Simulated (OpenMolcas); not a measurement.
**Mo⁴⁺ complex: multiconfigurational calculation**

System: Mo⁴⁺ with 6 ligands (O and Cl; tetragonal octahedron, 2.03 Å), neutralised by 6 outer point charges of +1 e, whose field is part of the energies.
Method: state-averaged CASSCF, active space 2 electrons in the shell 4d, basis ANO-RCC-VTZP on the metal and ANO-RCC-VDZP on the ligands, DKH2 scalar Hamiltonian, spin-orbit coupling by RASSI with atomic mean-field integrals (OpenMolcas).

**The input**
```
&GATEWAY
Coord
7

Mo 0.0 0.0 0.0
O 2.030000 0.000000 0.000000
O 0.000000 2.030000 0.000000
O -2.030000 0.000000 0.000000
O 0.000000 -2.030000 0.000000
Cl 0.000000 0.000000 2.409610
Cl 0.000000 0.000000 -2.409610
Basis=Mo.ANO-RCC-VTZP,Cl.ANO-RCC-VDZP,O.ANO-RCC-VDZP
Group=XYZ
NoMove
AngMom=0.0 0.0 0.0
AMFI
RICD
XField
3 Angstrom 0
4.430000 0.000000 0.000000 1.000000
0.000000 4.430000 0.000000 1.000000
0.000000 0.000000 4.809610 1.000000
&SEWARD
&RASSCF
FileOrb=start.orb
Symmetry=1
Spin=3
nActEl=2 0 0
Inactive=28 28
Ras2=5 0
CIRoot=10 10 1
SDav=10
CIMx=300
Iter=150 100
PrWF=0.3
OrbListing=Nothing
MaxOrb=0
LevShft=1.0
>>> COPY $Project.JobIph JOB001
&RASSCF
FileOrb=start.orb
Symmetry=1
Spin=1
nActEl=2 0 0
Inactive=28 28
Ras2=5 0
CIRoot=15 15 1
SDav=15
CIMx=300
Iter=150 100
PrWF=0.3
OrbListing=Nothing
MaxOrb=0
LevShft=1.0
>>> COPY $Project.JobIph JOB002
&RASSI
NrOfJobIphs=2 10 15
1 2 3 4 5 6 7 8 9 10
1 2 3 4 5 6 7 8 9 10 11 12 13 14 15
IphNames
JOB001
JOB002
EJob
SpinOrbit
DIPRint=1.0
SOCoupling=1000.0
Subsets=2
Property=9
'ANGMOM' 1 'ANGMOM' 2 'ANGMOM' 3 'MLTPL  1' 1 'MLTPL  1' 2 'MLTPL  1' 3
'AMFI' 1 'AMFI' 2 'AMFI' 3
SOProperty=3
'ANGMOM' 1 'ANGMOM' 2 'ANGMOM' 3
```

The file start.orb holds starting orbitals from an earlier step. A driver script formed the levels outside the program, from RASSI's spin-orbit matrix and the active-space energies, averaged over the components of each term or state.

Launched with:
```bash
OMP_NUM_THREADS=1 MOLCAS_MEM=2457 MOLCAS_PROJECT=a pymolcas a.inp > a.log  # once for each step of the input, in one work folder
```

**The program's output (extracts)**
```
--- SEWARD ---
Basis set label: MO.ANO-RCC...7S6P4D2F1G.

      Electronic valence basis set:
      ------------------
      Associated Effective Charge  42.000000 au
      Associated Actual Charge     42.000000 au
      Nuclear Model: Point charge

      Shell  nPrim  nBasis  Cartesian Spherical Contaminant
         s      21       7        X
         p      18       6        X
         d      13       4                 X
         f       6       2                 X
         g       4       1                 X
                  Relativistic Douglas-Kroll-Hess integrals:
                    - DKH order of Hamiltonian: 2
                    - DKH order of Properties : 0
                  Atomic mean-field integrals
--- RASSCF ---
Wave function specifications:
      -----------------------------

      Number of closed shell electrons         112
      Number of electrons in active shells       2
      Max number of holes in RAS1 space          0
      Max nr of electrons in RAS3 space          0
      Number of inactive orbitals               56
      Number of active orbitals                  5
      Number of secondary orbitals              99
      Spin quantum number                      1.0
      State symmetry                             1
Orbital specifications:
      -----------------------

      Symmetry species                           1   2
                                                ag  au
      Frozen orbitals                            0   0
      Inactive orbitals                         28  28
      Active orbitals                            5   0
      RAS1 orbitals                              0   0
      RAS2 orbitals                              5   0
      RAS3 orbitals                              0   0
      Secondary orbitals                        49  50
      Deleted orbitals                           0   0
      Number of basis functions                 82  78
      Number of CSFs                            10
      Number of root(s) required                10
      Iter CI   SX   CI       RASSCF       Energy    max ROT     max BLB   max BLB  Level Ln srch  Step   QN
          iter iter root      energy       change     param      element    value   shift minimum  type update
 Nr of preliminary CI iterations:   1
      Total energies have been shifted. Add                -5000.00 au
        1   1   12    0  -266.85137369    0.00E+00  -8.91E-02   14  55 2 -5.42E-01*  1.27   0.00    SX    NO
        2   1   13    0  -268.67133081   -1.82E+00*  8.06E-02   18  33 1 -2.20E-01*  0.92   0.00    SX    NO
        3   1   14    0  -269.19713776   -5.26E-01*  5.12E-02   18  33 1 -1.15E-01*  0.83   0.00    SX    NO
        4   1   14    0  -269.31578751   -1.19E-01*  3.49E-02   14  32 1 -6.50E-02*  0.86   0.00    SX    NO
        5   1   13    0  -269.35942975   -4.36E-02*  3.92E-02   19  30 1 -4.77E-02*  0.87   2.50    LS   YES
        6   1   13    0  -269.38688307   -2.75E-02*  2.22E-02   12  36 2 -3.02E-02*  0.87   1.66    LS   YES
        7   1   13    0  -269.39202835   -5.15E-03* -2.22E-02   12  36 2 -2.72E-02*  0.87   1.17    QN   YES
        8   1   13    0  -269.39894952   -6.92E-03* -2.75E-02   11  56 1 -1.70E-02*  0.86   2.46    LS   YES
        9   1   12    0  -269.40264182   -3.69E-03*  1.17E-02    9  48 2 -1.27E-02*  0.85   1.18    QN   YES
       10   1   12    0  -269.40433892   -1.70E-03*  7.75E-03   12  49 1 -5.32E-03*  0.85   1.69    LS   YES
        ...
       20   1    7    0  -269.40526364   -6.02E-08* -2.25E-04   31  34 1  3.18E-05   0.85   1.53    QN   YES
       21   1    7    0  -269.40526367   -2.70E-08*  1.98E-04   31  34 1  2.33E-05   0.85   1.54    QN   YES
       22   1    7    0  -269.40526368   -1.32E-08*  1.58E-04   28  77 1 -1.55E-05   0.85   1.60    QN   YES
       23   1    6    0  -269.40526369   -6.78E-09   9.25E-05    9  51 2 -1.11E-05   0.85   1.52    QN   YES
      Convergence after 23 iterations
       24   1    6    0  -269.40526369   -2.98E-09   9.25E-05   13  29 1 -6.73E-06   0.85   1.52    QN   YES
      Natural orbitals and occupation numbers for root  1
      sym 1:   0.005002   0.994998   0.994998  -0.000000   0.005002
      Natural orbitals and occupation numbers for root  2
      sym 1:   0.441492   0.441492   0.558508   0.558508  -0.000000
      Natural orbitals and occupation numbers for root  3
      sym 1:   0.441492   0.441492   0.558508   0.558508  -0.000000
::    RASSCF root number  1 Total energy:  -5269.50479410
::    RASSCF root number  2 Total energy:  -5269.47378412
::    RASSCF root number  3 Total energy:  -5269.47378412
::    RASSCF root number  4 Total energy:  -5269.44800990
::    RASSCF root number  5 Total energy:  -5269.44800990
::    RASSCF root number  6 Total energy:  -5269.44142118
::    RASSCF root number  7 Total energy:  -5269.33647894
::    RASSCF root number  8 Total energy:  -5269.33647894
::    RASSCF root number  9 Total energy:  -5269.31824319
::    RASSCF root number 10 Total energy:  -5269.27163253
--- RASSCF ---
Wave function specifications:
      -----------------------------

      Number of closed shell electrons         112
      Number of electrons in active shells       2
      Max number of holes in RAS1 space          0
      Max nr of electrons in RAS3 space          0
      Number of inactive orbitals               56
      Number of active orbitals                  5
      Number of secondary orbitals              99
      Spin quantum number                      0.0
      State symmetry                             1
Orbital specifications:
      -----------------------

      Symmetry species                           1   2
                                                ag  au
      Frozen orbitals                            0   0
      Inactive orbitals                         28  28
      Active orbitals                            5   0
      RAS1 orbitals                              0   0
      RAS2 orbitals                              5   0
      RAS3 orbitals                              0   0
      Secondary orbitals                        49  50
      Deleted orbitals                           0   0
      Number of basis functions                 82  78
      Number of CSFs                            15
      Number of root(s) required                15
      Iter CI   SX   CI       RASSCF       Energy    max ROT     max BLB   max BLB  Level Ln srch  Step   QN
          iter iter root      energy       change     param      element    value   shift minimum  type update
 Nr of preliminary CI iterations:   1
      Total energies have been shifted. Add                -5000.00 au
        1   1   12    0  -269.36316828    0.00E+00  -7.30E-03   29  35 1 -5.37E-03*  0.85   0.00    SX    NO
        2   1   11    0  -269.36364286   -4.75E-04*  4.96E-03   25  29 1 -4.15E-03*  0.85   0.00    SX    NO
        3   1   11    0  -269.36384848   -2.06E-04* -3.99E-03   25  29 1 -2.93E-03*  0.85   0.00    SX    NO
        4   1   11    0  -269.36395287   -1.04E-04*  3.19E-03   25  29 1 -2.14E-03*  0.85   0.00    SX    NO
        5   1   11    0  -269.36401043   -5.76E-05*  4.68E-03   25  29 1 -1.56E-03*  0.85   2.50    LS   YES
        6   1   10    0  -269.36406580   -5.54E-05*  5.06E-03   27  30 1 -8.54E-04*  0.85   2.11    LS   YES
        7   1   10    0  -269.36408691   -2.11E-05* -1.08E-03   23  33 1  6.72E-04*  0.85   1.02    QN   YES
        8   1   10    0  -269.36409270   -5.79E-06* -1.60E-03   23  33 1  5.39E-04*  0.85   2.50    LS   YES
        9   1    9    0  -269.36409736   -4.66E-06* -1.23E-03   23  33 1  3.40E-04*  0.85   1.49    QN   YES
       10   1    9    0  -269.36409927   -1.91E-06* -1.59E-03   23  33 1  1.49E-04*  0.85   1.68    QN   YES
       11   1    9    0  -269.36410073   -1.46E-06* -1.92E-03   29  35 1 -1.21E-04*  0.85   1.84    QN   YES
       12   1    8    0  -269.36410193   -1.21E-06* -1.45E-03   23  33 1 -2.19E-04*  0.85   1.62    QN   YES
       13   1    8    0  -269.36410263   -6.96E-07*  9.34E-04   23  33 1 -2.30E-04*  0.85   1.63    QN   YES
       14   1    8    0  -269.36410301   -3.81E-07*  4.20E-04   23  33 1 -1.44E-04*  0.85   1.53    QN   YES
       15   1    8    0  -269.36410317   -1.63E-07*  1.52E-04   27  30 1  5.68E-05   0.85   1.49    QN   YES
       16   1    7    0  -269.36410323   -6.12E-08* -6.87E-05   27  30 1  3.57E-05   0.85   1.44    QN   YES
       17   1    6    0  -269.36410325   -2.00E-08*  3.53E-05   27  30 1  1.99E-05   0.85   1.44    QN   YES
       18   1    6    0  -269.36410326   -6.39E-09   2.31E-05   27  30 1  1.03E-05   0.85   1.42    QN   YES
      Convergence after 18 iterations
       19   1    6    0  -269.36410326   -2.14E-09   2.31E-05   25  29 1 -5.99E-06   0.85   1.42    QN   YES
      Natural orbitals and occupation numbers for root  1
      sym 1:   0.961235   0.961235   0.038765   0.038765   0.000000
      Natural orbitals and occupation numbers for root  2
      sym 1:   0.996211   0.996212   0.000000   0.003788   0.003788
      Natural orbitals and occupation numbers for root  3
      sym 1:   0.850164   0.850163   0.122820   0.172022   0.004832
::    RASSCF root number  1 Total energy:  -5269.46608158
::    RASSCF root number  2 Total energy:  -5269.45849048
::    RASSCF root number  3 Total energy:  -5269.43461301
::    RASSCF root number  4 Total energy:  -5269.43282406
::    RASSCF root number  5 Total energy:  -5269.43282405
::    RASSCF root number  6 Total energy:  -5269.41690110
::    RASSCF root number  7 Total energy:  -5269.41690109
::    RASSCF root number  8 Total energy:  -5269.40393640
::    RASSCF root number  9 Total energy:  -5269.39534507
::    RASSCF root number 10 Total energy:  -5269.33375992
::    RASSCF root number 11 Total energy:  -5269.30364626
::    RASSCF root number 12 Total energy:  -5269.30364622
::    RASSCF root number 13 Total energy:  -5269.28500578
::    RASSCF root number 14 Total energy:  -5269.25383445
::    RASSCF root number 15 Total energy:  -5269.12373946
--- RASSI ---
SPIN-FREE ENERGIES:
  (Shifted by EMIN (a.u.) =      -5269.5047941028)

 SF State       Relative EMIN(au)   Rel lowest level(eV)    D:o, cm**(-1)

     1             0.0000000000        0.0000000000              0.0000
     2             0.0310099870        0.8438247342           6805.9055
     3             0.0310099870        0.8438247342           6805.9055
    11             0.0387125207        1.0534213534           8496.4162
    12             0.0463036187        1.2599856536          10162.4696
     4             0.0567841982        1.5451767493          12462.6910
     5             0.0567841982        1.5451767493          12462.6910
     6             0.0633729195        1.7244649907          13908.7482
    13             0.0701810911        1.9097247759          15402.9691
    14             0.0719700402        1.9584045621          15795.5980
    15             0.0719700483        1.9584047818          15795.5998
    16             0.0878930005        2.3916903859          19290.2839
    17             0.0878930124        2.3916907090          19290.2865
    18             0.1008577035        2.7444779257          22135.7073
    19             0.1094490367        2.9782600123          24021.2870
     7             0.1683151605        4.5800888429          36940.9078
     8             0.1683151616        4.5800888722          36940.9080
    20             0.1710341872        4.6540773301          37537.6652
     9             0.1865509115        5.0763089083          40943.1925
    21             0.2011478391        5.4735115418          44146.8478
    22             0.2011478863        5.4735128270          44146.8582
    23             0.2197883249        5.9807450007          48237.9616
    10             0.2331615770        6.3446497282          51173.0511
    24             0.2509596571        6.8289601613          55079.2782
    25             0.3810546414       10.3690250269          83631.8269
     Dipole printing threshold changed to   1.00000000E+00
Eigenvalues of complex Hamiltonian:
   -----------------------------------
  (Shifted by EMIN (a.u.) =      -5269.5047941028)

 SO State       Relative EMIN(au)   Rel lowest level(eV)    D:o, cm**(-1)

     1            -0.0008224297        0.0000000000              0.0000
     2            -0.0004597266        0.0098696529             79.6041
     3            -0.0004597267        0.0098696510             79.6041
     4             0.0296073131        0.8280354849           6678.5566
     5             0.0305208071        0.8528929222           6879.0453
     6             0.0309232168        0.8638430477           6967.3641
     7             0.0309530444        0.8646546984           6973.9105
     8             0.0309530444        0.8646546982           6973.9105
     9             0.0311024313        0.8687197223           7006.6971
    10             0.0373229207        1.0379878626           8371.9367
    11             0.0472359083        1.3077339982          10547.5860
    12             0.0558884577        1.5431818623          12446.6011
    13             0.0565019232        1.5598751082          12581.2412
    14             0.0565019232        1.5598751083          12581.2412
    15             0.0571168411        1.5766078768          12716.2001
    16             0.0571971203        1.5787923842          12733.8193
    17             0.0577310086        1.5933202259          12850.9943
    18             0.0631034540        1.7395119122          14030.1098
    19             0.0631034542        1.7395119177          14030.1098
    20             0.0639439686        1.7623834786          14214.5814
    21             0.0705183625        1.9412818505          15657.4941
    22             0.0725307078        1.9960405572          16099.1528
    23             0.0725307156        1.9960407690          16099.1545
    24             0.0880115370        2.4172953800          19496.8021
    25             0.0880115488        2.4172957000          19496.8047
    26             0.1009679152        2.7698563915          22340.3984
    27             0.1097557958        3.0089868056          24269.1153
    28             0.1668827648        4.5634908241          36807.0357
    29             0.1672172305        4.5725920980          36880.4425
    30             0.1680423328        4.5950442761          37061.5315
    31             0.1680423338        4.5950443031          37061.5317
    32             0.1688081138        4.6158822380          37229.6010
    33             0.1693451209        4.6304949445          37347.4604
    34             0.1715628915        4.6908435594          37834.2048
    35             0.1866251825        5.1007093759          41139.9956
    36             0.1866251838        5.1007094123          41139.9959
    37             0.1872663582        5.1181566558          41280.7174
    38             0.2015727953        5.5074546406          44420.6174
    39             0.2015728409        5.5074558818          44420.6274
    40             0.2201100805        6.0118798686          48489.0812
    41             0.2333243834        6.3714593701          51389.2855
Weights of the five most important spin-orbit-free states for each spin-orbit state.

 SO State  Total energy (au)           Spin-free states, spin, and weights
 -------------------------------------------------------------------------------------------------------
    1        -0.000822       1 1.0  0.9770    2 1.0  0.0102    3 1.0  0.0102   13 0.0  0.0017    5 1.0  0.0002
    2        -0.000460       1 1.0  0.9883    3 1.0  0.0099   14 0.0  0.0012   17 0.0  0.0003    7 1.0  0.0001
    3        -0.000460       1 1.0  0.9883    2 1.0  0.0099   15 0.0  0.0012   16 0.0  0.0003    8 1.0  0.0001
    4         0.029607       2 1.0  0.4606    3 1.0  0.4606   12 0.0  0.0588    6 1.0  0.0149    5 1.0  0.0023
    5         0.030521       3 1.0  0.4979    2 1.0  0.4979    4 1.0  0.0020    5 1.0  0.0020    8 1.0  0.0001
    6         0.030923       3 1.0  0.4858    2 1.0  0.4858    1 1.0  0.0210   19 0.0  0.0031    4 1.0  0.0020
    7         0.030953       3 1.0  0.9803    1 1.0  0.0099    6 1.0  0.0082   14 0.0  0.0007   17 0.0  0.0006
    8         0.030953       2 1.0  0.9803    1 1.0  0.0099    6 1.0  0.0082   15 0.0  0.0007   16 0.0  0.0006
    9         0.031102       2 1.0  0.4933    3 1.0  0.4933   11 0.0  0.0103    5 1.0  0.0013    4 1.0  0.0013
   10         0.037323      11 0.0  0.9170    4 1.0  0.0378    5 1.0  0.0378    2 1.0  0.0035    3 1.0  0.0035
   11         0.047236      12 0.0  0.9353    2 1.0  0.0268    3 1.0  0.0268    4 1.0  0.0040    5 1.0  0.0040
   12         0.055888       5 1.0  0.4875    4 1.0  0.4875    6 1.0  0.0093   12 0.0  0.0052    2 1.0  0.0050
```

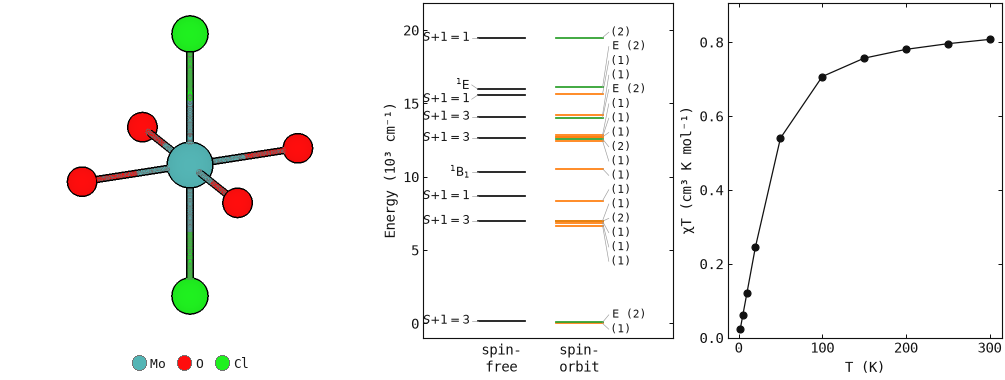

Mo⁴⁺ (4d²) with 6 ligands, O²⁻ with axial Cl⁻, at 2.03 Å (arrangement: tetragonal octahedron, D4h), axial distortion 1.187, neutralised by outer point charges of +1 e, and its levels and susceptibility. Labels give the representation in O, Td, D4 or D3 as the site allows (double group for half-integer spin) where it could be assigned and, in brackets, the degeneracy; spin-free states, where drawn, share the zero of the spin-orbit levels. Powder susceptibility by Van Vleck's formula. The ground level is non-degenerate, 100 % from states of spin multiplicity 3. The next level lies at 80 cm⁻¹ (E). χT is 0.0244 cm³ K mol⁻¹ at 2 K and 0.808 at 300 K, an effective moment of 2.54 μB. The active orbitals hold 69 to 88 % metal character (Löwdin), and the Mulliken charge of the metal is +1.90.

**Results in brief**

```tsv
quantity	value
outcome	converged
energy of the lowest spin-free term	−5269.50479 hartree
energy of the lowest spin-orbit level	−5269.50562 hartree
largest spread among components of a term	0.0 cm⁻¹
hardware	1 thread of Arm Neoverse V1, 24 GiB of memory available, shared host
wall time	41 s
peak memory	0.4 GiB
```

**Notes**

Without dynamic correlation the splittings between terms come out too large, often by 20 to 50 %. To bear in mind: covalent bonds, ligand orbitals missing from the active space; bare point charges leave oxide and sulfide ligands too diffuse, field too small; distances are set from ionic radii, not optimised.
